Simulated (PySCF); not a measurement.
# C₃H₇PSi: core binding energies at several levels of theory, part 2 of 4

PySCF 2.14.0. Atoms count from 0.

## Step 4: Core-electron binding energies: PBE0, X2C

Job settings and geometry (Å):

```
{"job": {"kind": "xps", "xc": "PBE0"}, "charge": 0, "multiplicity": 1}
C      2.427155    -1.335903    -0.682562
C      1.435676    -0.796220    -0.226948
Si    -0.058094     0.040429     0.441242
C     -1.606632    -0.719012    -0.291397
P      0.083964     2.211892    -0.196864
H      3.303584    -1.814264    -1.083673
H     -0.046861    -0.114697     1.927761
H     -1.669934    -1.787245    -0.033817
H     -1.596242    -0.625472    -1.387803
H     -2.507361    -0.216047     0.093049
H     -0.900803     2.637949     0.750058
H      1.175459     2.491323     0.681772
```

Method: delta-SCF UKS PBE0, pcX-2 on the ionised atom, pcseg-1 elsewhere, spin-free X2C.

What it wrote:

```text
ground state, core basis on atom 0 (C), 144 functions
  cycle   1  E = -750.18861488  |g| = 4.02e-01
  cycle   2  E = -750.18412893  |g| = 4.15e-01
  cycle   3  E = -750.23025363  |g| = 8.91e-02
  cycle   4  E = -750.23175384  |g| = 4.58e-02
  cycle   5  E = -750.23229030  |g| = 6.43e-03
  cycle   6  E = -750.23230264  |g| = 1.77e-03
  cycle   7  E = -750.23230283  |g| = 3.25e-04
  E(ground) = -750.23191558 Eh
hole in C 1s of atom 0
  cycle   1  E = -738.99893906  |g| = 1.51e+00
  cycle   2  E = -736.62311996  |g| = 2.25e+00
  cycle   3  E = -739.34192820  |g| = 5.51e-01
  cycle   4  E = -739.48770776  |g| = 4.20e-01
  cycle   5  E = -739.55694341  |g| = 1.94e-01
  cycle   6  E = -739.57383107  |g| = 2.70e-02
  cycle   7  E = -739.57438187  |g| = 9.60e-03
  cycle   8  E = -739.57452569  |g| = 4.98e-03
  cycle   9  E = -739.57458719  |g| = 3.45e-03
  cycle  10  E = -739.57462789  |g| = 1.74e-03
  cycle  11  E = -739.57463566  |g| = 5.90e-04
  cycle  12  E = -739.57463704  |g| = 1.47e-04
  E(ion) = -739.57426780 Eh   <S^2> = 0.8033   hole on atom = 1.000   binding energy = 290.009 eV
ground state, core basis on atom 1 (C), 144 functions
  cycle   1  E = -750.23313890  |g| = 6.18e-02
  cycle   2  E = -750.23253318  |g| = 5.40e-02
  cycle   3  E = -750.23274267  |g| = 4.59e-02
  cycle   4  E = -750.23328558  |g| = 9.00e-04
  cycle   5  E = -750.23328597  |g| = 1.08e-04
  E(ground) = -750.23281913 Eh
hole in C 1s of atom 1
  cycle   1  E = -739.01388768  |g| = 1.52e+00
  cycle   2  E = -737.48004880  |g| = 2.05e+00
  cycle   3  E = -739.44799980  |g| = 4.23e-01
  cycle   4  E = -739.55396145  |g| = 2.08e-01
  cycle   5  E = -739.57479480  |g| = 1.21e-01
  cycle   6  E = -739.58156825  |g| = 3.42e-02
  cycle   7  E = -739.58234523  |g| = 7.81e-03
  cycle   8  E = -739.58250583  |g| = 4.98e-03
  cycle   9  E = -739.58262078  |g| = 2.72e-03
  cycle  10  E = -739.58265764  |g| = 1.02e-03
  cycle  11  E = -739.58265794  |g| = 2.85e-04
  E(ion) = -739.58222647 Eh   <S^2> = 0.8083   hole on atom = 1.000   binding energy = 289.817 eV
ground state, core basis on atom 2 (Si), 155 functions
  cycle   1  E = -750.29683319  |g| = 2.09e-01
  cycle   2  E = -750.29687927  |g| = 3.11e-02
  cycle   3  E = -750.29686542  |g| = 2.73e-02
  cycle   4  E = -750.29700270  |g| = 1.06e-02
  cycle   5  E = -750.29702906  |g| = 1.75e-03
  cycle   6  E = -750.29703237  |g| = 1.60e-04
  E(ground) = -750.29683403 Eh
hole in Si 1s of atom 2
  cycle   1  E = -681.42383364  |g| = 4.39e+00
  cycle   2  E = -681.53007815  |g| = 2.05e+00
  cycle   3  E = -681.84305393  |g| = 1.05e+00
  cycle   4  E = -682.35181952  |g| = 5.48e-01
  cycle   5  E = -682.49714969  |g| = 1.78e-01
  cycle   6  E = -682.51415872  |g| = 2.15e-02
  cycle   7  E = -682.51444588  |g| = 5.65e-03
  cycle   8  E = -682.51446663  |g| = 1.53e-03
  cycle   9  E = -682.51446737  |g| = 4.26e-04
  E(ion) = -682.51428960 Eh   <S^2> = 0.7520   hole on atom = 1.000   binding energy = 1844.457 eV
hole in Si 2p of atom 2
  cycle   1  E = -746.03700261  |g| = 1.23e+00
  cycle   2  E = -745.81481425  |g| = 1.16e+00
  cycle   3  E = -746.22777286  |g| = 5.16e-01
  cycle   4  E = -746.36045444  |g| = 1.86e-01
  cycle   5  E = -746.37639469  |g| = 5.44e-02
  cycle   6  E = -746.37810123  |g| = 7.56e-03
  cycle   7  E = -746.37813959  |g| = 1.56e-03
  cycle   8  E = -746.37814166  |g| = 6.22e-04
  cycle   9  E = -746.37814143  |g| = 2.63e-04
  E(ion) = -746.37797029 Eh   <S^2> = 0.7527   hole on atom = 1.002   binding energy = 106.638 eV
  2p3/2 = 106.457 eV   2p1/2 = 107.074 eV
ground state, core basis on atom 3 (C), 144 functions
  cycle   1  E = -750.22889717  |g| = 5.75e-02
  cycle   2  E = -750.22889798  |g| = 1.03e-02
  cycle   3  E = -750.22889204  |g| = 1.12e-02
  cycle   4  E = -750.22892892  |g| = 5.87e-04
  cycle   5  E = -750.22892693  |g| = 1.20e-04
  E(ground) = -750.22843079 Eh
hole in C 1s of atom 3
  cycle   1  E = -739.01238139  |g| = 1.51e+00
  cycle   2  E = -738.66608031  |g| = 1.57e+00
  cycle   3  E = -739.54083163  |g| = 2.78e-01
  cycle   4  E = -739.54614419  |g| = 2.38e-01
  cycle   5  E = -739.57647000  |g| = 3.87e-02
  cycle   6  E = -739.57721110  |g| = 9.73e-03
  cycle   7  E = -739.57727277  |g| = 2.07e-03
  cycle   8  E = -739.57727719  |g| = 8.23e-04
  cycle   9  E = -739.57727896  |g| = 2.89e-04
  E(ion) = -739.57676239 Eh   <S^2> = 0.7628   hole on atom = 1.000   binding energy = 289.847 eV
ground state, core basis on atom 4 (P), 155 functions
  cycle   1  E = -750.32338737  |g| = 2.41e-01
  cycle   2  E = -750.32344743  |g| = 2.52e-02
  cycle   3  E = -750.32342723  |g| = 2.07e-02
  cycle   4  E = -750.32350429  |g| = 8.58e-03
  cycle   5  E = -750.32352333  |g| = 2.53e-03
  cycle   6  E = -750.32352324  |g| = 1.89e-04
  E(ground) = -750.32324932 Eh
hole in P 1s of atom 4
  cycle   1  E = -670.26612451  |g| = 4.76e+00
  cycle   2  E = -670.60265755  |g| = 2.00e+00
  cycle   3  E = -671.13335988  |g| = 6.96e-01
  cycle   4  E = -671.35801396  |g| = 3.11e-01
  cycle   5  E = -671.38842431  |g| = 2.18e-01
  cycle   6  E = -671.41368079  |g| = 1.50e-02
  cycle   7  E = -671.41379165  |g| = 6.06e-03
  cycle   8  E = -671.41380831  |g| = 1.38e-03
  cycle   9  E = -671.41381021  |g| = 4.32e-04
  E(ion) = -671.41357427 Eh   <S^2> = 0.7518   hole on atom = 1.000   binding energy = 2147.242 eV
hole in P 2p of atom 4
  cycle   1  E = -744.94071087  |g| = 1.36e+00
  cycle   2  E = -744.97489265  |g| = 1.02e+00
  cycle   3  E = -745.30098352  |g| = 2.03e-01
  cycle   4  E = -745.31187541  |g| = 1.63e-01
  cycle   5  E = -745.32454142  |g| = 5.44e-02
  cycle   6  E = -745.32616874  |g| = 6.53e-03
  cycle   7  E = -745.32619045  |g| = 1.36e-03
  cycle   8  E = -745.32619158  |g| = 5.86e-04
  cycle   9  E = -745.32619175  |g| = 1.70e-04
  E(ion) = -745.32591182 Eh   <S^2> = 0.7528   hole on atom = 1.002   binding energy = 135.984 eV
  2p3/2 = 135.748 eV   2p1/2 = 136.630 eV
```

Run time: 50 s. Hardware: 1 thread of Arm Neoverse V1, shared host; peak memory 0.58 GiB.

Binding energies by hole, beside the orbital energy of the ground state; the difference holds orbital relaxation and, for a density functional, its self-interaction error:

```csv
hole,stands for,environment,ΔSCF (eV; 2p as the shell's mean),−ε (eV),⟨S²⟩
C1s on C0,C0,terminal alkyne carbon,290.01,278.7,0.803
C1s on C1,C1,alkyne carbon,289.82,278.3,0.808
Si1s on Si2,Si2,"silicon bonded to 2 C, P, H",1844.46,1807.1,0.752
Si2p on Si2,Si2,"silicon bonded to 2 C, P, H",106.66,99.9,0.753
C1s on C3,C3,methyl carbon bonded to Si,289.85,278.2,0.763
P1s on P4,P4,"phosphorus bonded to Si, 2 H",2147.24,2106.3,0.752
P2p on P4,P4,"phosphorus bonded to Si, 2 H",136.04,128.8,0.753
```

With the spin-orbit splitting: Si2 2p3/2 106.46, 2p1/2 107.07 eV; P4 2p3/2 135.75, 2p1/2 136.63 eV. The table gives each 2p level as the mean over the whole 2p shell (two parts 2p3/2, one part 2p1/2), which differs a little from the single hole in the log.

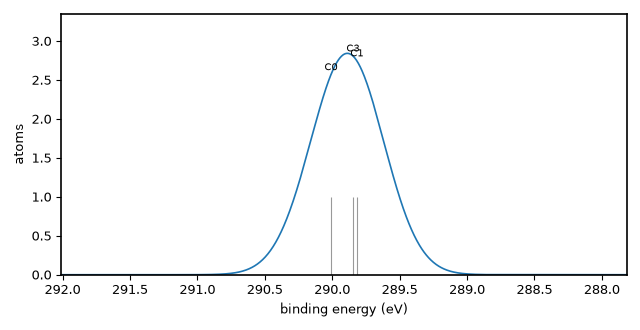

The C1s photoelectron lines, weighted by the number of atoms. Lines are broadened to a width of 0.60 eV (Gaussian).

## Step 5: X-ray photoelectron lines: PBE, X2C

The job, as its differences from that of step 4:

```diff
@@ -1,2 +1,2 @@
-{"job": {"kind": "xps", "xc": "PBE0"}, "charge": 0, "multiplicity": 1}
+{"job": {"kind": "xps", "xc": "PBE"}, "charge": 0, "multiplicity": 1}
 C      2.427155    -1.335903    -0.682562
```

Level: delta-SCF UKS PBE, pcX-2 on the ionised atom, pcseg-1 elsewhere, spin-free X2C.

What it wrote:

```text
ground state, core basis on atom 0 (C), 144 functions
  cycle   1  E = -750.08190449  |g| = 5.53e-01
  cycle   2  E = -749.97677525  |g| = 8.06e-01
  cycle   3  E = -750.15588259  |g| = 1.96e-01
  cycle   4  E = -750.16414242  |g| = 8.54e-02
  cycle   5  E = -750.16604163  |g| = 1.71e-02
  cycle   6  E = -750.16613099  |g| = 4.28e-03
  cycle   7  E = -750.16613559  |g| = 1.08e-03
  cycle   8  E = -750.16613975  |g| = 1.59e-04
  E(ground) = -750.16560161 Eh
hole in C 1s of atom 0
  cycle   1  E = -738.94853647  |g| = 1.52e+00
  cycle   2  E = -734.70593866  |g| = 2.70e+00
  cycle   3  E = -738.97709667  |g| = 8.66e-01
  cycle   4  E = -739.13095262  |g| = 9.10e-01
  cycle   5  E = -739.45761981  |g| = 3.40e-01
  cycle   6  E = -739.52298798  |g| = 6.64e-02
  cycle   7  E = -739.52543770  |g| = 2.53e-02
  cycle   8  E = -739.52582526  |g| = 9.89e-03
  cycle   9  E = -739.52589404  |g| = 2.79e-03
  cycle  10  E = -739.52590159  |g| = 1.25e-03
  cycle  11  E = -739.52590433  |g| = 6.72e-04
  cycle  12  E = -739.52590508  |g| = 2.97e-04
  E(ion) = -739.52539859 Eh   <S^2> = 0.7819   hole on atom = 1.000   binding energy = 289.535 eV
ground state, core basis on atom 1 (C), 144 functions
  cycle   1  E = -750.16667516  |g| = 7.73e-02
  cycle   2  E = -750.16418630  |g| = 1.02e-01
  cycle   3  E = -750.16506429  |g| = 8.36e-02
  cycle   4  E = -750.16689633  |g| = 6.88e-03
  cycle   5  E = -750.16691036  |g| = 4.53e-04
  E(ground) = -750.16627117 Eh
hole in C 1s of atom 1
  cycle   1  E = -738.96167357  |g| = 1.53e+00
  cycle   2  E = -735.14512307  |g| = 2.71e+00
  cycle   3  E = -739.02392274  |g| = 7.89e-01
  cycle   4  E = -739.07451202  |g| = 9.53e-01
  cycle   5  E = -739.50602671  |g| = 2.21e-01
  cycle   6  E = -739.52529036  |g| = 1.03e-01
  cycle   7  E = -739.53181085  |g| = 2.15e-02
  cycle   8  E = -739.53215503  |g| = 4.37e-03
  cycle   9  E = -739.53217620  |g| = 2.34e-03
  cycle  10  E = -739.53218436  |g| = 1.22e-03
  cycle  11  E = -739.53218746  |g| = 6.54e-04
  cycle  12  E = -739.53218778  |g| = 2.89e-04
  E(ion) = -739.53160389 Eh   <S^2> = 0.7829   hole on atom = 1.000   binding energy = 289.384 eV
ground state, core basis on atom 2 (Si), 155 functions
  cycle   1  E = -750.23107515  |g| = 2.68e-01
  cycle   2  E = -750.23099233  |g| = 4.90e-02
  cycle   3  E = -750.23073701  |g| = 5.06e-02
  cycle   4  E = -750.23122196  |g| = 2.16e-02
  cycle   5  E = -750.23132673  |g| = 7.65e-03
  cycle   6  E = -750.23134612  |g| = 6.65e-04
  cycle   7  E = -750.23134512  |g| = 2.00e-04
  E(ground) = -750.23107412 Eh
hole in Si 1s of atom 2
  cycle   1  E = -681.39270432  |g| = 4.42e+00
  cycle   2  E = -680.51870647  |g| = 2.65e+00
  cycle   3  E = -680.52821297  |g| = 1.69e+00
  cycle   4  E = -682.02054418  |g| = 9.05e-01
  cycle   5  E = -682.36127668  |g| = 4.83e-01
  cycle   6  E = -682.48700300  |g| = 8.03e-02
  cycle   7  E = -682.49128488  |g| = 3.18e-02
  cycle   8  E = -682.49198132  |g| = 1.00e-02
  cycle   9  E = -682.49203767  |g| = 3.23e-03
  cycle  10  E = -682.49204183  |g| = 1.10e-03
  cycle  11  E = -682.49204303  |g| = 3.83e-04
  E(ion) = -682.49179650 Eh   <S^2> = 0.7515   hole on atom = 1.000   binding energy = 1843.280 eV
hole in Si 2p of atom 2
  cycle   1  E = -745.98196787  |g| = 1.24e+00
  cycle   2  E = -745.10247189  |g| = 1.64e+00
  cycle   3  E = -745.90364041  |g| = 8.45e-01
  cycle   4  E = -746.25049837  |g| = 3.79e-01
  cycle   5  E = -746.31346969  |g| = 1.41e-01
  cycle   6  E = -746.32526246  |g| = 2.70e-02
  cycle   7  E = -746.32574320  |g| = 6.80e-03
  cycle   8  E = -746.32576951  |g| = 2.27e-03
  cycle   9  E = -746.32577329  |g| = 7.52e-04
  cycle  10  E = -746.32577175  |g| = 1.36e-04
  E(ion) = -746.32553767 Eh   <S^2> = 0.7517   hole on atom = 1.002   binding energy = 106.275 eV
  2p3/2 = 106.095 eV   2p1/2 = 106.720 eV
ground state, core basis on atom 3 (C), 144 functions
  cycle   1  E = -750.16291628  |g| = 7.23e-02
  cycle   2  E = -750.16283815  |g| = 2.18e-02
  cycle   3  E = -750.16272988  |g| = 2.88e-02
  cycle   4  E = -750.16297701  |g| = 3.79e-03
  cycle   5  E = -750.16298171  |g| = 2.00e-03
  cycle   6  E = -750.16298280  |g| = 3.24e-04
  E(ground) = -750.16231844 Eh
hole in C 1s of atom 3
  cycle   1  E = -738.95786741  |g| = 1.52e+00
  cycle   2  E = -737.77884018  |g| = 2.09e+00
  cycle   3  E = -739.39648878  |g| = 4.81e-01
  cycle   4  E = -739.28694245  |g| = 6.27e-01
  cycle   5  E = -739.51214269  |g| = 1.50e-01
  cycle   6  E = -739.52350429  |g| = 4.06e-02
  cycle   7  E = -739.52461171  |g| = 7.89e-03
  cycle   8  E = -739.52464599  |g| = 2.47e-03
  cycle   9  E = -739.52465090  |g| = 6.17e-04
  cycle  10  E = -739.52465109  |g| = 3.04e-04
  E(ion) = -739.52395848 Eh   <S^2> = 0.7605   hole on atom = 1.000   binding energy = 289.485 eV
ground state, core basis on atom 4 (P), 155 functions
  cycle   1  E = -750.25777171  |g| = 3.09e-01
  cycle   2  E = -750.25780973  |g| = 3.91e-02
  cycle   3  E = -750.25745669  |g| = 4.62e-02
  cycle   4  E = -750.25766320  |g| = 3.46e-02
  cycle   5  E = -750.25796842  |g| = 6.10e-03
  cycle   6  E = -750.25798000  |g| = 7.83e-04
  cycle   7  E = -750.25798084  |g| = 1.60e-04
  E(ground) = -750.25758968 Eh
hole in P 1s of atom 4
  cycle   1  E = -670.23810853  |g| = 4.79e+00
  cycle   2  E = -665.46525356  |g| = 3.25e+00
  cycle   3  E = -648.12274008  |g| = 4.29e+00
  cycle   4  E = -670.90482055  |g| = 8.04e-01
  cycle   5  E = -671.18927381  |g| = 5.82e-01
  cycle   6  E = -671.20312005  |g| = 5.70e-01
  cycle   7  E = -671.37958973  |g| = 1.64e-01
  cycle   8  E = -671.39386140  |g| = 2.97e-02
  cycle   9  E = -671.39427925  |g| = 1.18e-02
  cycle  10  E = -671.39434813  |g| = 4.64e-03
  cycle  11  E = -671.39436344  |g| = 1.07e-03
  cycle  12  E = -671.39436304  |g| = 3.54e-04
  E(ion) = -671.39402999 Eh   <S^2> = 0.7514   hole on atom = 1.000   binding energy = 2145.987 eV
hole in P 2p of atom 4
  cycle   1  E = -744.88610340  |g| = 1.37e+00
  cycle   2  E = -741.27352411  |g| = 2.39e+00
  cycle   3  E = -742.48452935  |g| = 1.82e+00
  cycle   4  E = -745.24421196  |g| = 2.51e-01
  cycle   5  E = -745.25796673  |g| = 1.70e-01
  cycle   6  E = -745.26084551  |g| = 1.56e-01
  cycle   7  E = -745.27308542  |g| = 4.70e-02
  cycle   8  E = -745.27423955  |g| = 8.83e-03
  cycle   9  E = -745.27428535  |g| = 1.89e-03
  cycle  10  E = -745.27428684  |g| = 7.87e-04
  cycle  11  E = -745.27428793  |g| = 1.52e-04
  E(ion) = -745.27389527 Eh   <S^2> = 0.7517   hole on atom = 1.002   binding energy = 135.613 eV
  2p3/2 = 135.385 eV   2p1/2 = 136.277 eV
```

Wall time 27 s (1 thread of Arm Neoverse V1, shared host); peak memory 0.58 GiB.

Binding energies by hole, beside the orbital energy of the ground state; the difference holds orbital relaxation and, for a density functional, its self-interaction error:

```csv
hole,stands for,environment,ΔSCF (eV; 2p as the shell's mean),−ε (eV),⟨S²⟩
C1s on C0,C0,terminal alkyne carbon,289.53,269.3,0.782
C1s on C1,C1,alkyne carbon,289.38,269.0,0.783
Si1s on Si2,Si2,"silicon bonded to 2 C, P, H",1843.28,1783.9,0.751
Si2p on Si2,Si2,"silicon bonded to 2 C, P, H",106.30,94.4,0.752
C1s on C3,C3,methyl carbon bonded to Si,289.48,269.0,0.760
P1s on P4,P4,"phosphorus bonded to Si, 2 H",2145.99,2081.3,0.751
P2p on P4,P4,"phosphorus bonded to Si, 2 H",135.68,122.7,0.752
```

With the spin-orbit splitting: Si2 2p3/2 106.10, 2p1/2 106.72 eV; P4 2p3/2 135.39, 2p1/2 136.28 eV. The table gives each 2p level as the mean over the whole 2p shell (two parts 2p3/2, one part 2p1/2), which differs a little from the single hole in the log.

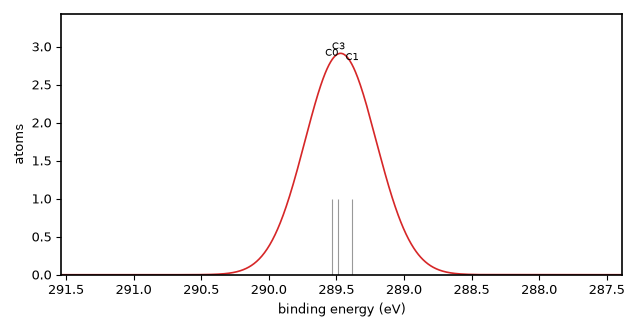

The C1s photoelectron lines, weighted by the number of atoms. Lines are broadened to a width of 0.60 eV (Gaussian).

(Continued in part 3 of 4.)
